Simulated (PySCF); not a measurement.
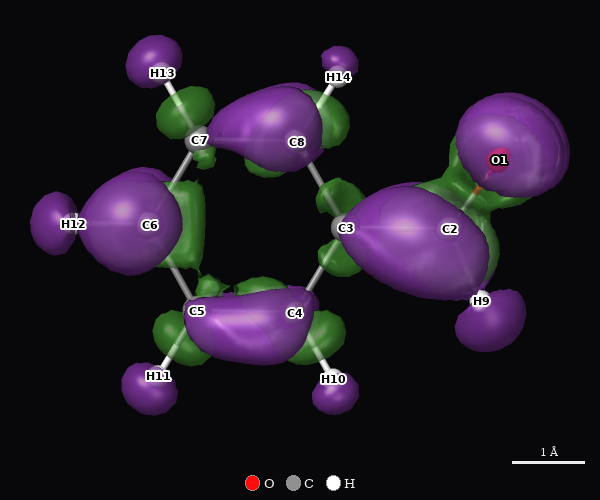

*C7H6O, SMILES `O=Cc1ccccc1`. Fukui function f⁺ = ρ(N+1) − ρ(N) at fixed geometry, surfaces at ±0.015 e/Å³ (purple positive, green negative).*

Level of theory: PBE0/6-31+G* (PySCF), at a geometry from GFN2-xTB. No frequency check shows the geometry to be a minimum.

**Which atoms respond most to the addition of an electron?**

f⁺ (Hirshfeld-condensed) is largest on O1 (0.16), C2 (0.15) and C6 (0.11); the vertical electron affinity is 0.15 eV (the stability of the anion's solution wasn't checked; the anion's highest orbital has positive energy, so this value and f⁺ depend on the basis). Condensed values hint at sites of nucleophilic attack but needn't mark the atom that reacts. Shares this close don't rank the sites. Orbital relaxation makes it negative in places (0.19 e in all).

The PySCF run behind this (14 atoms in its input) needed 5.8 min (wall time) on one thread of Arm Neoverse V1. The host was shared with other jobs, which can slow a run.
